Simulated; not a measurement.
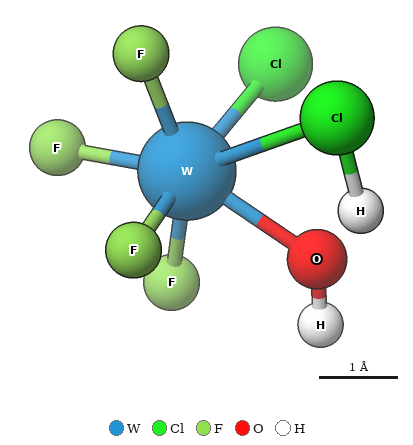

Fig. 1: The structure as given in the input (ball-and-stick view, seen at a tilt). Sticks mark near contacts. Bond lengths as drawn: Cl–H 1.46 Å, Cl–W 2.30 to 2.84 Å, F–W 1.87 to 1.90 Å, H–O 0.98 Å and O–W 2.03 Å.

**WH$_{2}$Cl$_{2}$OF$_{4}$: molecular dynamics (part 1 of 5)**

- system: WH$_{2}$Cl$_{2}$OF$_{4}$
- method: RKS PBE/def2-SVP

It belongs to a series of runs on one base structure; here: dynamics from the highest image of the converged band.

## The input
```yaml
crystal:
  periodic: [false, false, false]
  atoms:
    - { symbol: W, position_ang: [0.189134, 0.244291, -0.055365] }
    - { symbol: Cl, position_ang: [-0.565589, 0.625202, 2.652462] }
    - { symbol: F, position_ang: [1.839215, 0.310031, -1.000732] }
    - { symbol: Cl, position_ang: [-0.352358, 2.449861, -0.391377] }
    - { symbol: F, position_ang: [-1.63579, -0.149477, 0.131144] }
    - { symbol: F, position_ang: [0.520208, -1.495495, 0.553981] }
    - { symbol: F, position_ang: [-0.253977, -0.284863, -1.796153] }
    - { symbol: O, position_ang: [1.593463, 0.84282, 1.285727] }
    - { symbol: H, position_ang: [2.532472, 0.848731, 1.008153] }
    - { symbol: H, position_ang: [0.847021, 0.845296, 2.369158] }
basis:
  gaussian: { orbitals: def2-SVP }
hamiltonian:
  xc: pbe
md:
  timestep: 0.5
  n_steps: 200
  ensemble: nve
  temperature: 300.0
  initial_velocities: maxwell_boltzmann
  seed: 5603
```

Machine: 4 threads of Arm Neoverse V1, 24 GiB of memory available, shared host.

Command:
```bash
dft run input.yaml --threads 4 --pin off --max-ram 5120MiB --backend cpu --events-out ev --progress --plain --runs-dir out
```

## Output
```
Engine: dft, aarch64-unknown-linux-gnu
Functional definition: PBE
  parameter kappa = 0.804
  parameter beta = 0.06672455060314922
  exchange = pbe_x(kappa = kappa, mu = beta*pi^2/3)
  correlation = pbe_c(beta = beta)
1548 factors; their error is unknown
mean field evaluation 1: about -39770.7422 eV, gradient 9.2e1 eV
mean field evaluation 2: about -39503.9402 eV, gradient 3.3e2 eV
mean field evaluation 4: about -39782.1964 eV, gradient 4.5e1 eV
mean field evaluation 8: about -39786.0985 eV, gradient 6.5e-1 eV
mean field evaluation 16: about -39786.0098 eV, gradient 1.8e-2 eV
mean field -39786.00985002 eV, -1462.1088940622 hartree, gradient 4.7e-5 eV, S^2 0.000000; 0 other end points of the search recorded, 0 dependent functions left out
the calculation of the forces begins
reference -39786.00992167 eV, -1462.1088966954 hartree; 47, 47 occupied and 101, 101 virtual orbitals, 1548 factors
md step     0: t =     0.00 fs  T =   300.0 K  F+E_penalty+E_count = -39786.00985002 eV  E_kin = 0.310224 eV  conserved = -39785.69962602 eV  (35 SCF iters)
these checks for a lower state are left out or cut short: starts, cluster_reference, orbital_swaps, neighbouring_geometries, increment
1548 factors; their error is unknown
mean field -39786.00737058 eV, -1462.1088029445 hartree, gradient 1.5e-5 eV, S^2 0.000000; 0 other end points of the search recorded, 0 dependent functions left out
the calculation of the forces begins
reference -39786.00744217 eV, -1462.1088055752 hartree; 47, 47 occupied and 101, 101 virtual orbitals, 1548 factors
md step     1: t =     0.50 fs  T =   297.7 K  F+E_penalty+E_count = -39786.00737058 eV  E_kin = 0.307807 eV  conserved = -39785.69956337 eV  (34 SCF iters)
[... from here on the SCF iterations and repeated set-up lines of each step are left out, up to the last step ...]
md step     2: t =     1.00 fs  T =   291.3 K  F+E_penalty+E_count = -39786.00071769 eV  E_kin = 0.301279 eV  conserved = -39785.69943851 eV  (34 SCF iters)
md step     3: t =     1.50 fs  T =   282.9 K  F+E_penalty+E_count = -39785.99180343 eV  E_kin = 0.292498 eV  conserved = -39785.69930585 eV  (34 SCF iters)
md step     4: t =     2.00 fs  T =   274.1 K  F+E_penalty+E_count = -39785.98269355 eV  E_kin = 0.283481 eV  conserved = -39785.69921250 eV  (34 SCF iters)
md step     5: t =     2.50 fs  T =   266.6 K  F+E_penalty+E_count = -39785.97485862 eV  E_kin = 0.275672 eV  conserved = -39785.69918640 eV  (34 SCF iters)
md step     6: t =     3.00 fs  T =   260.6 K  F+E_penalty+E_count = -39785.96872447 eV  E_kin = 0.269493 eV  conserved = -39785.69923134 eV  (34 SCF iters)
md step     7: t =     3.50 fs  T =   255.6 K  F+E_penalty+E_count = -39785.96359375 eV  E_kin = 0.264263 eV  conserved = -39785.69933072 eV  (34 SCF iters)
md step     8: t =     4.00 fs  T =   250.0 K  F+E_penalty+E_count = -39785.95793198 eV  E_kin = 0.258487 eV  conserved = -39785.69944523 eV  (34 SCF iters)
md step     9: t =     4.50 fs  T =   242.2 K  F+E_penalty+E_count = -39785.94999547 eV  E_kin = 0.250473 eV  conserved = -39785.69952246 eV  (34 SCF iters)
md step    10: t =     5.00 fs  T =   231.3 K  F+E_penalty+E_count = -39785.93865911 eV  E_kin = 0.239145 eV  conserved = -39785.69951385 eV  (34 SCF iters)
md step    11: t =     5.50 fs  T =   217.3 K  F+E_penalty+E_count = -39785.92415210 eV  E_kin = 0.224749 eV  conserved = -39785.69940291 eV  (34 SCF iters)
md step    12: t =     6.00 fs  T =   202.2 K  F+E_penalty+E_count = -39785.90826876 eV  E_kin = 0.209039 eV  conserved = -39785.69922933 eV  (33 SCF iters)
md step    13: t =     6.50 fs  T =   188.2 K  F+E_penalty+E_count = -39785.89372499 eV  E_kin = 0.194644 eV  conserved = -39785.69908051 eV  (34 SCF iters)
md step    14: t =     7.00 fs  T =   177.7 K  F+E_penalty+E_count = -39785.88281838 eV  E_kin = 0.183777 eV  conserved = -39785.69904114 eV  (33 SCF iters)
md step    15: t =     7.50 fs  T =   171.2 K  F+E_penalty+E_count = -39785.87615724 eV  E_kin = 0.177025 eV  conserved = -39785.69913217 eV  (34 SCF iters)
md step    16: t =     8.00 fs  T =   167.4 K  F+E_penalty+E_count = -39785.87234946 eV  E_kin = 0.173055 eV  conserved = -39785.69929443 eV  (33 SCF iters)
md step    17: t =     8.50 fs  T =   163.9 K  F+E_penalty+E_count = -39785.86888652 eV  E_kin = 0.169453 eV  conserved = -39785.69943305 eV  (34 SCF iters)
md step    18: t =     9.00 fs  T =   158.7 K  F+E_penalty+E_count = -39785.86357848 eV  E_kin = 0.164098 eV  conserved = -39785.69948042 eV  (34 SCF iters)
md step    19: t =     9.50 fs  T =   151.0 K  F+E_penalty+E_count = -39785.85561179 eV  E_kin = 0.156185 eV  conserved = -39785.69942645 eV  (34 SCF iters)
md step    20: t =    10.00 fs  T =   141.6 K  F+E_penalty+E_count = -39785.84574780 eV  E_kin = 0.146440 eV  conserved = -39785.69930760 eV  (35 SCF iters)
md step    21: t =    10.50 fs  T =   132.1 K  F+E_penalty+E_count = -39785.83579008 eV  E_kin = 0.136612 eV  conserved = -39785.69917792 eV  (34 SCF iters)
md step    22: t =    11.00 fs  T =   124.4 K  F+E_penalty+E_count = -39785.82774622 eV  E_kin = 0.128661 eV  conserved = -39785.69908566 eV  (34 SCF iters)
md step    23: t =    11.50 fs  T =   119.9 K  F+E_penalty+E_count = -39785.82306225 eV  E_kin = 0.124002 eV  conserved = -39785.69906006 eV  (34 SCF iters)
md step    24: t =    12.00 fs  T =   119.0 K  F+E_penalty+E_count = -39785.82214364 eV  E_kin = 0.123035 eV  conserved = -39785.69910838 eV  (34 SCF iters)
md step    25: t =    12.50 fs  T =   120.9 K  F+E_penalty+E_count = -39785.82423539 eV  E_kin = 0.125021 eV  conserved = -39785.69921462 eV  (34 SCF iters)
md step    26: t =    13.00 fs  T =   124.1 K  F+E_penalty+E_count = -39785.82767911 eV  E_kin = 0.128336 eV  conserved = -39785.69934279 eV  (34 SCF iters)
md step    27: t =    13.50 fs  T =   126.7 K  F+E_penalty+E_count = -39785.83050969 eV  E_kin = 0.131070 eV  conserved = -39785.69944007 eV  (34 SCF iters)
md step    28: t =    14.00 fs  T =   127.5 K  F+E_penalty+E_count = -39785.83128320 eV  E_kin = 0.131828 eV  conserved = -39785.69945568 eV  (34 SCF iters)
md step    29: t =    14.50 fs  T =   126.2 K  F+E_penalty+E_count = -39785.82984898 eV  E_kin = 0.130481 eV  conserved = -39785.69936825 eV  (33 SCF iters)
md step    30: t =    15.00 fs  T =   124.2 K  F+E_penalty+E_count = -39785.82764011 eV  E_kin = 0.128429 eV  conserved = -39785.69921102 eV  (33 SCF iters)
md step    31: t =    15.50 fs  T =   123.8 K  F+E_penalty+E_count = -39785.82712424 eV  E_kin = 0.128056 eV  conserved = -39785.69906815 eV  (33 SCF iters)
md step    32: t =    16.00 fs  T =   127.1 K  F+E_penalty+E_count = -39785.83050849 eV  E_kin = 0.131481 eV  conserved = -39785.69902790 eV  (33 SCF iters)
md step    33: t =    16.50 fs  T =   134.7 K  F+E_penalty+E_count = -39785.83841685 eV  E_kin = 0.139298 eV  conserved = -39785.69911903 eV  (34 SCF iters)
md step    34: t =    17.00 fs  T =   145.2 K  F+E_penalty+E_count = -39785.84946053 eV  E_kin = 0.150172 eV  conserved = -39785.69928884 eV  (33 SCF iters)
md step    35: t =    17.50 fs  T =   156.3 K  F+E_penalty+E_count = -39785.86102424 eV  E_kin = 0.161581 eV  conserved = -39785.69944319 eV  (33 SCF iters)
md step    36: t =    18.00 fs  T =   165.5 K  F+E_penalty+E_count = -39785.87068980 eV  E_kin = 0.171180 eV  conserved = -39785.69950953 eV  (33 SCF iters)
md step    37: t =    18.50 fs  T =   172.0 K  F+E_penalty+E_count = -39785.87736039 eV  E_kin = 0.177887 eV  conserved = -39785.69947291 eV  (33 SCF iters)
md step    38: t =    19.00 fs  T =   176.2 K  F+E_penalty+E_count = -39785.88153747 eV  E_kin = 0.182171 eV  conserved = -39785.69936665 eV  (33 SCF iters)
md step    39: t =    19.50 fs  T =   179.5 K  F+E_penalty+E_count = -39785.88483689 eV  E_kin = 0.185593 eV  conserved = -39785.69924421 eV  (33 SCF iters)
md step    40: t =    20.00 fs  T =   183.7 K  F+E_penalty+E_count = -39785.88915856 eV  E_kin = 0.190004 eV  conserved = -39785.69915499 eV  (33 SCF iters)
md step    41: t =    20.50 fs  T =   190.3 K  F+E_penalty+E_count = -39785.89590102 eV  E_kin = 0.196770 eV  conserved = -39785.69913062 eV  (35 SCF iters)
md step    42: t =    21.00 fs  T =   199.5 K  F+E_penalty+E_count = -39785.90544597 eV  E_kin = 0.206265 eV  conserved = -39785.69918088 eV  (33 SCF iters)
md step    43: t =    21.50 fs  T =   210.5 K  F+E_penalty+E_count = -39785.91699492 eV  E_kin = 0.217702 eV  conserved = -39785.69929337 eV  (33 SCF iters)
md step    44: t =    22.00 fs  T =   221.8 K  F+E_penalty+E_count = -39785.92877443 eV  E_kin = 0.229340 eV  conserved = -39785.69943415 eV  (33 SCF iters)
md step    45: t =    22.50 fs  T =   231.2 K  F+E_penalty+E_count = -39785.93859012 eV  E_kin = 0.239038 eV  conserved = -39785.69955194 eV  (33 SCF iters)
md step    46: t =    23.00 fs  T =   237.0 K  F+E_penalty+E_count = -39785.94463551 eV  E_kin = 0.245042 eV  conserved = -39785.69959380 eV  (33 SCF iters)
md step    47: t =    23.50 fs  T =   238.6 K  F+E_penalty+E_count = -39785.94630374 eV  E_kin = 0.246771 eV  conserved = -39785.69953226 eV  (33 SCF iters)
md step    48: t =    24.00 fs  T =   237.1 K  F+E_penalty+E_count = -39785.94458783 eV  E_kin = 0.245197 eV  conserved = -39785.69939055 eV  (33 SCF iters)
md step    49: t =    24.50 fs  T =   234.5 K  F+E_penalty+E_count = -39785.94168798 eV  E_kin = 0.242443 eV  conserved = -39785.69924528 eV  (32 SCF iters)
md step    50: t =    25.00 fs  T =   232.7 K  F+E_penalty+E_count = -39785.93983363 eV  E_kin = 0.240649 eV  conserved = -39785.69918477 eV  (34 SCF iters)
md step    51: t =    25.50 fs  T =   232.8 K  F+E_penalty+E_count = -39785.93995845 eV  E_kin = 0.240712 eV  conserved = -39785.69924640 eV  (33 SCF iters)
md step    52: t =    26.00 fs  T =   233.8 K  F+E_penalty+E_count = -39785.94114535 eV  E_kin = 0.241758 eV  conserved = -39785.69938739 eV  (33 SCF iters)
md step    53: t =    26.50 fs  T =   233.8 K  F+E_penalty+E_count = -39785.94126077 eV  E_kin = 0.241743 eV  conserved = -39785.69951786 eV  (33 SCF iters)
md step    54: t =    27.00 fs  T =   230.9 K  F+E_penalty+E_count = -39785.93830023 eV  E_kin = 0.238736 eV  conserved = -39785.69956418 eV  (34 SCF iters)
md step    55: t =    27.50 fs  T =   224.4 K  F+E_penalty+E_count = -39785.93152087 eV  E_kin = 0.232013 eV  conserved = -39785.69950752 eV  (34 SCF iters)
md step    56: t =    28.00 fs  T =   215.1 K  F+E_penalty+E_count = -39785.92176493 eV  E_kin = 0.222385 eV  conserved = -39785.69937954 eV  (34 SCF iters)
md step    57: t =    28.50 fs  T =   204.8 K  F+E_penalty+E_count = -39785.91100315 eV  E_kin = 0.211769 eV  conserved = -39785.69923431 eV  (34 SCF iters)
md step    58: t =    29.00 fs  T =   195.7 K  F+E_penalty+E_count = -39785.90150301 eV  E_kin = 0.202380 eV  conserved = -39785.69912313 eV  (33 SCF iters)
md step    59: t =    29.50 fs  T =   189.5 K  F+E_penalty+E_count = -39785.89502633 eV  E_kin = 0.195948 eV  conserved = -39785.69907784 eV  (33 SCF iters)
md step    60: t =    30.00 fs  T =   186.8 K  F+E_penalty+E_count = -39785.89230544 eV  E_kin = 0.193197 eV  conserved = -39785.69910820 eV  (33 SCF iters)
md step    61: t =    30.50 fs  T =   187.3 K  F+E_penalty+E_count = -39785.89288030 eV  E_kin = 0.193679 eV  conserved = -39785.69920141 eV  (34 SCF iters)
md step    62: t =    31.00 fs  T =   189.5 K  F+E_penalty+E_count = -39785.89531107 eV  E_kin = 0.195988 eV  conserved = -39785.69932302 eV  (57 SCF iters)
md step    63: t =    31.50 fs  T =   191.8 K  F+E_penalty+E_count = -39785.89773875 eV  E_kin = 0.198316 eV  conserved = -39785.69942230 eV  (35 SCF iters)
md step    64: t =    32.00 fs  T =   192.7 K  F+E_penalty+E_count = -39785.89869173 eV  E_kin = 0.199246 eV  conserved = -39785.69944579 eV  (34 SCF iters)
md step    65: t =    32.50 fs  T =   192.0 K  F+E_penalty+E_count = -39785.89789501 eV  E_kin = 0.198528 eV  conserved = -39785.69936652 eV  (34 SCF iters)
md step    66: t =    33.00 fs  T =   190.9 K  F+E_penalty+E_count = -39785.89665637 eV  E_kin = 0.197447 eV  conserved = -39785.69920982 eV  (35 SCF iters)
md step    67: t =    33.50 fs  T =   191.8 K  F+E_penalty+E_count = -39785.89743079 eV  E_kin = 0.198372 eV  conserved = -39785.69905843 eV  (35 SCF iters)
md step    68: t =    34.00 fs  T =   196.8 K  F+E_penalty+E_count = -39785.90254279 eV  E_kin = 0.203533 eV  conserved = -39785.69900936 eV  (35 SCF iters)
md step    69: t =    34.50 fs  T =   206.6 K  F+E_penalty+E_count = -39785.91272724 eV  E_kin = 0.213622 eV  conserved = -39785.69910560 eV  (34 SCF iters)
md step    70: t =    35.00 fs  T =   219.7 K  F+E_penalty+E_count = -39785.92649237 eV  E_kin = 0.227192 eV  conserved = -39785.69930068 eV  (34 SCF iters)
md step    71: t =    35.50 fs  T =   233.4 K  F+E_penalty+E_count = -39785.94081671 eV  E_kin = 0.241324 eV  conserved = -39785.69949235 eV  (34 SCF iters)
md step    72: t =    36.00 fs  T =   244.8 K  F+E_penalty+E_count = -39785.95269477 eV  E_kin = 0.253103 eV  conserved = -39785.69959185 eV  (34 SCF iters)
md step    73: t =    36.50 fs  T =   252.3 K  F+E_penalty+E_count = -39785.96050478 eV  E_kin = 0.260934 eV  conserved = -39785.69957097 eV  (34 SCF iters)
md step    74: t =    37.00 fs  T =   256.3 K  F+E_penalty+E_count = -39785.96448556 eV  E_kin = 0.265026 eV  conserved = -39785.69945947 eV  (34 SCF iters)
md step    75: t =    37.50 fs  T =   258.2 K  F+E_penalty+E_count = -39785.96631491 eV  E_kin = 0.267000 eV  conserved = -39785.69931530 eV  (34 SCF iters)
md step    76: t =    38.00 fs  T =   260.2 K  F+E_penalty+E_count = -39785.96821976 eV  E_kin = 0.269024 eV  conserved = -39785.69919527 eV  (35 SCF iters)
md step    77: t =    38.50 fs  T =   263.9 K  F+E_penalty+E_count = -39785.97207559 eV  E_kin = 0.272937 eV  conserved = -39785.69913834 eV  (35 SCF iters)
md step    78: t =    39.00 fs  T =   270.4 K  F+E_penalty+E_count = -39785.97877328 eV  E_kin = 0.279613 eV  conserved = -39785.69915988 eV  (34 SCF iters)
md step    79: t =    39.50 fs  T =   279.2 K  F+E_penalty+E_count = -39785.98796281 eV  E_kin = 0.288711 eV  conserved = -39785.69925138 eV  (34 SCF iters)
md step    80: t =    40.00 fs  T =   289.0 K  F+E_penalty+E_count = -39785.99819550 eV  E_kin = 0.298815 eV  conserved = -39785.69938061 eV  (34 SCF iters)
md step    81: t =    40.50 fs  T =   297.8 K  F+E_penalty+E_count = -39786.00744942 eV  E_kin = 0.307954 eV  conserved = -39785.69949554 eV  (34 SCF iters)
md step    82: t =    41.00 fs  T =   304.1 K  F+E_penalty+E_count = -39786.01395254 eV  E_kin = 0.314414 eV  conserved = -39785.69953878 eV  (33 SCF iters)
md step    83: t =    41.50 fs  T =   307.1 K  F+E_penalty+E_count = -39786.01706775 eV  E_kin = 0.317593 eV  conserved = -39785.69947518 eV  (33 SCF iters)
md step    84: t =    42.00 fs  T =   308.0 K  F+E_penalty+E_count = -39786.01781778 eV  E_kin = 0.318499 eV  conserved = -39785.69931897 eV  (33 SCF iters)
md step    85: t =    42.50 fs  T =   308.9 K  F+E_penalty+E_count = -39786.01861772 eV  E_kin = 0.319472 eV  conserved = -39785.69914533 eV  (33 SCF iters)
md step    86: t =    43.00 fs  T =   312.4 K  F+E_penalty+E_count = -39786.02211531 eV  E_kin = 0.323063 eV  conserved = -39785.69905216 eV  (33 SCF iters)
md step    87: t =    43.50 fs  T =   319.7 K  F+E_penalty+E_count = -39786.02972014 eV  E_kin = 0.330627 eV  conserved = -39785.69909316 eV  (33 SCF iters)
md step    88: t =    44.00 fs  T =   330.3 K  F+E_penalty+E_count = -39786.04080784 eV  E_kin = 0.341571 eV  conserved = -39785.69923664 eV  (33 SCF iters)
md step    89: t =    44.50 fs  T =   342.1 K  F+E_penalty+E_count = -39786.05318992 eV  E_kin = 0.353798 eV  conserved = -39785.69939151 eV  (33 SCF iters)
md step    90: t =    45.00 fs  T =   353.0 K  F+E_penalty+E_count = -39786.06447564 eV  E_kin = 0.365001 eV  conserved = -39785.69947463 eV  (33 SCF iters)
md step    91: t =    45.50 fs  T =   361.6 K  F+E_penalty+E_count = -39786.07334712 eV  E_kin = 0.373889 eV  conserved = -39785.69945809 eV  (33 SCF iters)
md step    92: t =    46.00 fs  T =   368.1 K  F+E_penalty+E_count = -39786.08002186 eV  E_kin = 0.380652 eV  conserved = -39785.69937008 eV  (33 SCF iters)
md step    93: t =    46.50 fs  T =   373.9 K  F+E_penalty+E_count = -39786.08585575 eV  E_kin = 0.386591 eV  conserved = -39785.69926474 eV  (33 SCF iters)
md step    94: t =    47.00 fs  T =   380.4 K  F+E_penalty+E_count = -39786.09251199 eV  E_kin = 0.393319 eV  conserved = -39785.69919301 eV  (33 SCF iters)
md step    95: t =    47.50 fs  T =   388.7 K  F+E_penalty+E_count = -39786.10115782 eV  E_kin = 0.401973 eV  conserved = -39785.69918527 eV  (33 SCF iters)
md step    96: t =    48.00 fs  T =   399.1 K  F+E_penalty+E_count = -39786.11196711 eV  E_kin = 0.412720 eV  conserved = -39785.69924718 eV  (55 SCF iters)
md step    97: t =    48.50 fs  T =   410.7 K  F+E_penalty+E_count = -39786.12401069 eV  E_kin = 0.424648 eV  conserved = -39785.69936264 eV  (33 SCF iters)
md step    98: t =    49.00 fs  T =   421.6 K  F+E_penalty+E_count = -39786.13550867 eV  E_kin = 0.436011 eV  conserved = -39785.69949792 eV  (33 SCF iters)
md step    99: t =    49.50 fs  T =   430.1 K  F+E_penalty+E_count = -39786.14437755 eV  E_kin = 0.444771 eV  conserved = -39785.69960628 eV  (33 SCF iters)
md step   100: t =    50.00 fs  T =   434.5 K  F+E_penalty+E_count = -39786.14896243 eV  E_kin = 0.449319 eV  conserved = -39785.69964312 eV  (33 SCF iters)
md step   101: t =    50.50 fs  T =   434.3 K  F+E_penalty+E_count = -39786.14872989 eV  E_kin = 0.449144 eV  conserved = -39785.69958587 eV  (34 SCF iters)
md step   102: t =    51.00 fs  T =   430.5 K  F+E_penalty+E_count = -39786.14459655 eV  E_kin = 0.445141 eV  conserved = -39785.69945569 eV  (33 SCF iters)
md step   103: t =    51.50 fs  T =   424.8 K  F+E_penalty+E_count = -39786.13858488 eV  E_kin = 0.439266 eV  conserved = -39785.69931846 eV  (33 SCF iters)
md step   104: t =    52.00 fs  T =   419.3 K  F+E_penalty+E_count = -39786.13281316 eV  E_kin = 0.433561 eV  conserved = -39785.69925207 eV  (33 SCF iters)
md step   105: t =    52.50 fs  T =   414.9 K  F+E_penalty+E_count = -39786.12832782 eV  E_kin = 0.429034 eV  conserved = -39785.69929389 eV  (33 SCF iters)
md step   106: t =    53.00 fs  T =   411.1 K  F+E_penalty+E_count = -39786.12455276 eV  E_kin = 0.425142 eV  conserved = -39785.69941089 eV  (33 SCF iters)
md step   107: t =    53.50 fs  T =   406.4 K  F+E_penalty+E_count = -39786.11978114 eV  E_kin = 0.420259 eV  conserved = -39785.69952202 eV  (33 SCF iters)
md step   108: t =    54.00 fs  T =   399.2 K  F+E_penalty+E_count = -39786.11238497 eV  E_kin = 0.412832 eV  conserved = -39785.69955300 eV  (33 SCF iters)
md step   109: t =    54.50 fs  T =   389.2 K  F+E_penalty+E_count = -39786.10194488 eV  E_kin = 0.402467 eV  conserved = -39785.69947775 eV  (33 SCF iters)
md step   110: t =    55.00 fs  T =   377.5 K  F+E_penalty+E_count = -39786.08966785 eV  E_kin = 0.390344 eV  conserved = -39785.69932342 eV  (33 SCF iters)
md step   111: t =    55.50 fs  T =   366.4 K  F+E_penalty+E_count = -39786.07798656 eV  E_kin = 0.378838 eV  conserved = -39785.69914903 eV  (33 SCF iters)
md step   112: t =    56.00 fs  T =   358.4 K  F+E_penalty+E_count = -39786.06965397 eV  E_kin = 0.370638 eV  conserved = -39785.69901619 eV  (33 SCF iters)
```

The PBE/def2-SVP dynamics run behind this (10 atoms in its input) took 9.2 min (wall time) on 4 threads of Arm Neoverse V1. The machine was shared with other jobs. The program was a development build.
